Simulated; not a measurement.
## Single-point calculation of HfCo

- system: HfCo (2 atoms in the cell)
- method: DFT PBE, scalar-relativistic, plane waves, PAW, spin-polarised

It belongs to a series of runs on one base structure; here: bands on a fine mesh, Fermi surface. Figures and captions count atoms from 1; the log counts them from 0 in places.

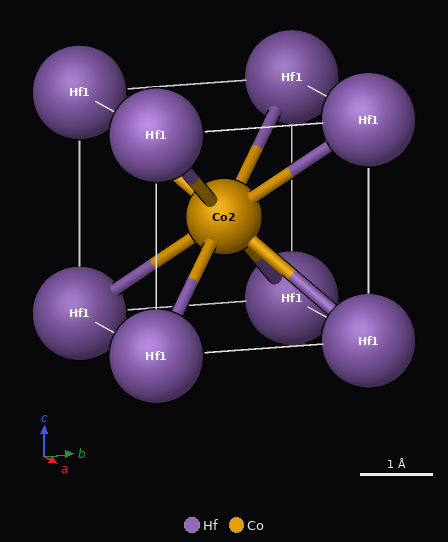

Fig. 1: The input geometry (ball-and-stick view of the cell of the calculation, seen slightly off an axis; atoms are numbered from 1 in the order of the input). An atom can appear more than once, as a periodic image. Near neighbours in the periodic cell (some may lie outside the picture): Hf has 8 Co at 2.74 Å; Co has 8 Hf at 2.74 Å.

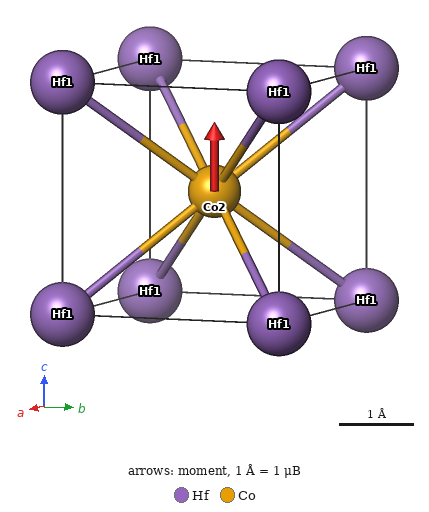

Fig. 2: Magnetic moments of the sites as red arrows (ball-and-stick view of the cell of the calculation, seen slightly off an axis; atoms are numbered from 1 in the order of the input); small moments hardly show. The run is collinear, so the axis drawn is arbitrary. Site moments: Co2 (0.95 μB); Hf1 (−0.06 μB). They are counted near the atoms and needn't add up to the moment of the cell.

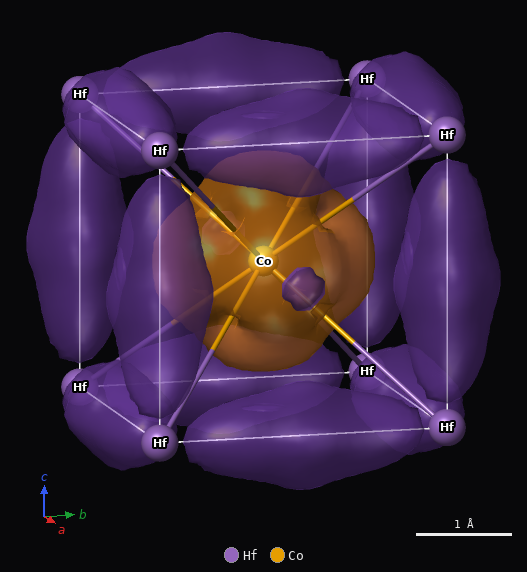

Fig. 3: Isosurfaces of the spin density (up minus down) at +0.01 (orange) and −0.01 e/Å³ (purple), seen slightly off an axis. Sticks mark near contacts. The outline is the cell set on symmetry axes. The cell of the calculation (2 atoms) carries 0.8 μB net. The fields are those of the smooth PAW valence density.

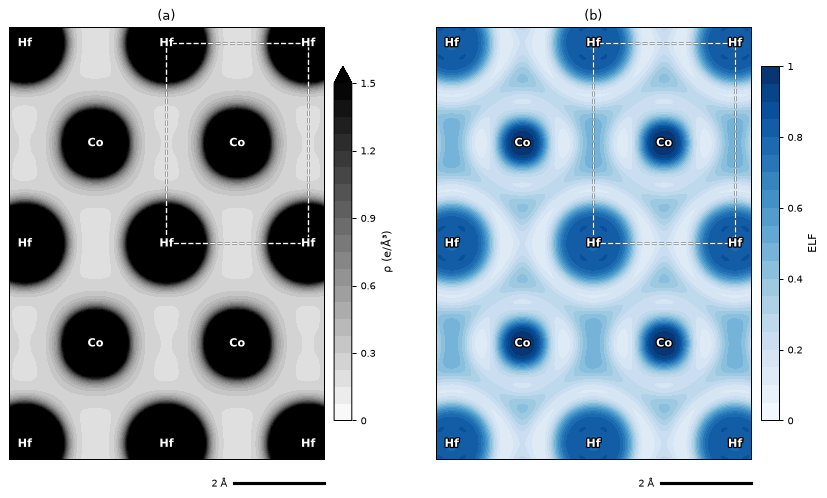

Fig. 4: (a) valence electron density; (b) ELF on the (101̄) plane of the conventional cell. Atoms in the plane: Hf and Co. Hf–Co (2.74 Å): ρ at the midpoint is about 0.28 e/Å³; the ELF is about 0.25 at the midpoint; no shared electron pair. Away from the nuclei the density in this plane falls to 0.18 e/Å³ at its lowest. The strong features right at Hf and Co lie inside the PAW spheres (semicore, d or f shells) and say nothing about bonding.

These pictures come from the run below.

Input file
```yaml
crystal:
  lattice:
    - [3.1639975046, 0.0, 0.0]
    - [0.0, 3.1639975046, 0.0]
    - [0.0, 0.0, 3.1639975046]
  atoms:
    - { symbol: Hf, position: [0.0, 0.0, 0.0] }
    - { symbol: Co, position: [0.5, 0.5, 0.5], spin: 1.05 }
basis:
  ecutwfc: 420
  ecutrho_ratio: 4
kpoints:
  mp_grid: { grid: [10, 10, 10] }
hamiltonian:
  xc: pbe
scf:
  occupations: { method: gaussian, width: 0.05 }
  lower_state_search: "off"
output:
  forces: true
  stress: true
  eigenvalues: true
  populations: true
  eigenstates:
    nscf_kmesh: { grid: [20, 20, 20] }
    de_dk: true
    e_range: [-2.5, 2.5]
  write_density: true
  write_potential: true
  elf: true
  volumetric_format: npy
magnetization:
  spin_polarized: true
checkpoint:
  read: start.run
  write: ck
  compress: false
  write_wavefunctions: false
  write_every: 100000
```

Launch command:
```bash
dft run input.yaml --threads 4 --pin off --max-ram 9216MiB --backend cpu --events-out ev --progress --plain --runs-dir out
```

What the program printed
```
Warning: checkpoint.read: spin seed differs: saved 587ea9117fa6…, current 723e37b1e2dc…; the loaded state replaces the seed-built initial guess (but the starting_ns of a DFT+U solve that opens without the state's occupation matrices), so the run may converge into the producing seed's basin, or, where the symmetry group that follows from this deck's starting moments and starting_ns does not hold the saved magnetisation, lose that magnetisation at its first build. Where atoms have moved since the state was saved, this difference can also decide whether moments are moved with them. A self-consistent run of this deck without the state starts from its starting moments and, under a DFT+U term, its starting_ns
Engine: dft, aarch64-unknown-linux-gnu
Pseudopotentials: kind: paw
Pseudopotential: Hf, paw, valence charge 26, recommended cutoff 420 eV (normal), Hf.paw
Pseudopotential: Co, paw, valence charge 17, recommended cutoff 420 eV (normal), Co.paw
Functional definition: PBE
  parameter kappa = 0.804
  parameter beta = 0.06672455060314922
  exchange = pbe_x(kappa = kappa, mu = beta*pi^2/3)
  correlation = pbe_c(beta = beta)
Crystal: 2 atoms, lattice volume = 31.674 Å³
Basis set: ecut = 420 eV, 619 PW (Γ), exchange–correlation on 48×48×48 points (8 copies of the dense FFT grid, shifted against one another)
Bands: 27, of which v1, the nominal top of the filled ones, is band 22 counted from 1 (21 counted from 0)
Symmetry: 48 space group operations
Space group: Pm-3m (ITA 221), of the structure as read, at distance tolerance 3.2e-5 Å
Magnetic group: BNS 221.92 (UNI 1594), of the structure as read, at distance tolerance 3.2e-5 Å
k-points: 56 of 1000
Non-local potential: Hf, projectors of the file, l = 0: 3, l = 1: 2, l = 2: 2, l = 3: 3
Non-local potential: Co, projectors of the file, l = 0: 3, l = 1: 2, l = 2: 3, l = 3: 1
PAW form: soft (Blöchl's): semilocal exchange-correlation on the pseudo side does not see the compensation charge
PAW one-centre angular grid: Hf, 590 points (default); XC on 64 Gauss nodes
PAW one-centre angular grid: Co, 590 points (default); XC on 64 Gauss nodes
Initial density: read from a saved state, or passed on in memory by an earlier SCF of this step, an earlier step, the calling program or the single point that the run made first
Stability of the state it starts from, as read at its close in the collinear treatment: not read negative (Ritz values of 1 − χ₀K, real part plus size of imaginary part, from 0.43 to 0.53, by its mixing steps under the symmetry group of the SCF that read it); its run was given moments
Starting moments: Σ|m| = 1.05 μB on 1 of 2 sites; this step starts from the density that it was given
Initial wavefunctions: pseudopotential atomic-orbital guess
Functional: x = pbe(κ = 0.804, μ = 0.2195149727645171), c = pbe(β = 0.06672455060314922)
iter 1 solved again at ethr=8.60e-9 eV; its pass at ethr=3.10e-3 eV (dr2=3.70e-6 eV) is discarded
SCF iter   1: F=—  HF=-20848.278285 eV  |F-HF|=—  |Δ(HF+E_count)|=         —  Δρ=2.28e-6 (↑1.48e-6 ↓2.28e-6)  dr2=3.42e-9  dr2_m=5.28e-11  M=0.804 μB ∫|m|=1.109 μB  β_m=0.30  ethr=8.60e-9  ⟨swp⟩=4.4  Hψ=22020  notcnv=0
preconditioner: auto → Kerker (q_TF=auto, 2.871 Å⁻¹)  [metal: Δε(μ)=0.019 eV  Ē_g=14.842 eV  σ=0.050 eV  W_gap=0.22  n_scr=18 (ndim 8)  ℏωp=37.9 eV  f_vac=0.000  D(μ)=1.70/eV (n_scr^D=18)]
spin=Collinear: Kerker preconditioning applied to the charge; magnetization (m = ρ↑ − ρ↓) channel mixes plain (no charge-response kernel on spin).
SCF iter   2: F=—  HF=-20848.278286 eV  |F-HF|=—  |Δ(HF+E_count)|=   3.31e-8  Δρ=3.44e-6 (↑1.37e-6 ↓3.44e-6)  dr2=5.34e-9  dr2_m=3.40e-10  M=0.804 μB ∫|m|=1.109 μB  β_m=0.30  ethr=7.96e-12  ⟨swp⟩=2.8  Hψ=5950  notcnv=0
SCF iter   3: F=—  HF=-20848.278286 eV  |F-HF|=—  |Δ(HF+E_count)|=  3.27e-10  Δρ=5.98e-7 (↑1.89e-7 ↓5.98e-7)  dr2=8.55e-11  dr2_m=2.86e-11  M=0.804 μB ∫|m|=1.109 μB  β_m=0.65  ethr=7.96e-12  ⟨swp⟩=1.3  Hψ=3094  notcnv=0
SCF iter   4: F=—  HF=-20848.278286 eV  |F-HF|=—  |Δ(HF+E_count)|=  1.46e-11  Δρ=3.65e-7 (↑3.65e-7 ↓2.93e-7)  dr2=1.04e-10  dr2_m=6.50e-13  M=0.804 μB ∫|m|=1.109 μB  β_m=0.63  ethr=1.00e-12  ⟨swp⟩=1.4  Hψ=3140  notcnv=0
SCF iter   5: F=—  HF=-20848.278286 eV  |F-HF|=—  |Δ(HF+E_count)|=  3.64e-12  Δρ=2.07e-7 (↑2.07e-7 ↓8.91e-8)  dr2=1.84e-11  dr2_m=1.25e-12  M=0.804 μB ∫|m|=1.109 μB  β_m=0.82  ethr=1.00e-12  ⟨swp⟩=1.0  Hψ=3024  notcnv=0
SCF iter   6: F=—  HF=-20848.278286 eV  |F-HF|=—  |Δ(HF+E_count)|=  7.28e-12  Δρ=3.58e-7 (↑1.99e-7 ↓3.58e-7)  dr2=7.16e-11  dr2_m=1.90e-12  M=0.804 μB ∫|m|=1.109 μB  β_m=0.73  ethr=1.00e-12  ⟨swp⟩=5.9  Hψ=13726  notcnv=0  recentre
SCF iter   7: F=-20848.278286 eV  HF=-20848.278286 eV  |F-HF|=7.28e-12  |Δ(HF+E_count)|=  1.09e-11  Δρ=1.17e-7 (↑1.17e-7 ↓7.01e-8)  dr2=7.86e-12  dr2_m=1.89e-13  M=0.804 μB ∫|m|=1.109 μB  ethr=1.00e-12  ⟨swp⟩=4.2  Hψ=13479  notcnv=0
SCF 1 converged in 7 iterations: F = -20848.278286 eV  dr2 = 7.86e-12
  greatest PAW one-centre occupation: 1.000 electrons in one spin orbital (limit 2), on the Co atom at site 1 (counted from 0), in its partial waves of l = 1
NSCF: frozen V_eff on 286 k-points
SCF converged after 7 iterations
Magnetization: 0.8040 μB (21.9020 up, 21.0980 down)
Absolute magnetization: 1.1093 μB (∫|ρ↑−ρ↓|, with the PAW one-centre terms)
Spin contamination: 0.0630 ħ² per cell (⟨S²⟩ above its minimum at these occupations)
Per-site moments (μB) at R_I (Å): [(-0.061708810245319136, 1.1302921643038457), (0.9533900072968529, 1.1302921643038457)]
Free energy (F): -20848.278286 eV
Harris-Foulkes:  -20848.278286 eV  (|F-HF|=7.28e-12)
Internal energy: -20848.276155 eV  (E = F + TS)
E sigma→0 (E₀):  -20848.277220 eV
Entropy (-TS):   -0.002131 eV (-1.065 meV/atom)
Fermi energy:    20.682589 eV
--- Per-component energies (eV) ---
  E_band       = -158.672697
  E_kinetic    = 880.484793
  E_local      = -7675.113018  (includes V_loc(G=0)·N_el)
  E_nonlocal   = -789.628673
  E_hartree    = 3484.249706
  E_xc         = -459.944753
  E_vxc        = -472.438257  (∫ρ·V_xc dr)
  E_paw        = -8444.735944  (= ΣΔE_a)
  E_vpaw       = 929.523097  (= ΣTr[D̂ρ^β])
  E_aug_tail   = 0.000078  (compensation charges beyond the density's cutoff)
  E_ewald      = -7843.588344
  E_smearing   = -0.002131  (= −TS)
  E_closure    = 0.000000  (closes the sum)
  Σ components = -20848.278286   (vs F -20848.278286, Δ=0.00e0)
--- Forces (eV/Å), atoms counted from 1 ---
  atom   1  Hf    -0.00000000     0.00000000     0.00000000
  atom   2  Co    -0.00000000    -0.00000000    -0.00000000
  max |Σ_I F_I| component: 3.44e-29 eV/Å
--- Stress (GPa, compression-positive) ---
        0.085045       0.000000       0.000000
        0.000000       0.085045       0.000000
        0.000000       0.000000       0.085045
  P = ⅓ Tr σ = 0.0850 GPa (0.850 kbar)
--- Band table (eV; the first three rows and the last of 112) ---
  k-point 0 ↑: bands = ["-74.9292", "-41.2863", "-38.2038", "-38.2038", "-38.2038", "-9.7720", "-9.7720", "-9.7720", "8.7704", "8.7704", "8.7704", "8.7846", "8.7846", "8.7846", "8.7961", "12.4336", "16.5300", "16.5300", "18.8134", "18.8134", "18.8134", "21.3555", "21.3555", "25.8424", "25.8424", "25.8424", "28.3787"]
  k-point 1 ↑: bands = ["-74.9292", "-41.2845", "-38.2045", "-38.2037", "-38.2037", "-9.8179", "-9.7686", "-9.7686", "8.7684", "8.7718", "8.7718", "8.7799", "8.7858", "8.7858", "8.7948", "12.6446", "16.6143", "16.6332", "18.8042", "18.8042", "18.8404", "21.2663", "21.3890", "25.0959", "25.0959", "25.8065", "27.7412"]
  k-point 2 ↑: bands = ["-74.9291", "-41.2799", "-38.2064", "-38.2035", "-38.2035", "-9.9361", "-9.7596", "-9.7596", "8.7631", "8.7680", "8.7741", "8.7741", "8.7905", "8.7905", "8.7916", "13.2461", "16.8548", "16.8864", "18.7845", "18.7845", "18.9124", "21.0099", "21.3533", "23.9329", "23.9329", "25.7110", "26.6799"]
  k-point 55 ↓: bands = ["-73.8238", "-41.2530", "-37.1338", "-37.1338", "-37.1338", "-10.1638", "-10.1638", "-10.1638", "8.7550", "8.7550", "8.7550", "8.7592", "8.7933", "8.7933", "8.7933", "18.1499", "18.1499", "18.1499", "18.7099", "18.7099", "18.7099", "20.6058", "20.6058", "25.4580", "27.3401", "27.3401", "28.4951"]
--- Löwdin populations: 2 sites ---
  site symbol       q [e]    m [muB]
     0     Hf     26.0156    -0.1048
     1     Co     16.7041     0.9364
  spilling = 0.006520 (of n_electrons = 43.000000)
--- Fermi surface from the table of eigenstates, both spin states counted (twice the sheets' area in a run without spin) ---
  How far the three rows differ hints at the mesh's error and does not bound it.
  reading                E - E_F (eV)   area (Å⁻²)  resistivity times mean free path along x, y, z (Ω·m²), under one mean free path over the surface
  by tetrahedra               -0.0206       29.358  1.0413e-15  1.0413e-15  1.0413e-15
  by the states' slopes       -0.0220       28.266  1.0816e-15  1.0816e-15  1.0816e-15
  on every second point       -0.0161       26.915  1.1359e-15  1.1359e-15  1.1359e-15
```

File populations.tsv
```
# site	symbol	l	j	q_up	q_dn
# orbitals = lowdin
# n_electrons = 43.000000
# spilling = 0.006520
0	Hf	0_5S	-	0.980099	0.980083
0	Hf	0_6S	-	0.449936	0.445855
0	Hf	1_5P	-	2.991635	2.992467
0	Hf	2_5D	-	1.535546	1.643772
0	Hf	3_4F	-	6.998151	6.998027
1	Co	0_3S	-	0.987428	0.987535
1	Co	0_4S	-	0.419011	0.392706
1	Co	1_3P	-	2.995362	2.995161
1	Co	2_3D	-	4.418428	3.508449
```

Results in brief

| quantity | value |
| --- | --- |
| outcome | converged |
| space group (tolerance 0.01 Å) | Pm-3m (221) |
| electrons treated | 43 |
| free energy | −20848.2783 eV |
| Fermi energy | 20.683 eV |
| gap on the k-point mesh | none (metallic) |
| net moment of the cell | 0.80 μB |
| integrated absolute moment | 1.11 μB |
| pressure | 0.09 GPa |
| largest force (length of the vector) | under 0.001 eV/Å |
| hardware | 4 threads of Arm Neoverse V1, 24 GiB of memory available, shared host |
| wall time | 7 s (CPU time 26 s) |
| peak memory | 0.51 GiB |

Spin–orbit coupling is left out, which matters for Hf.
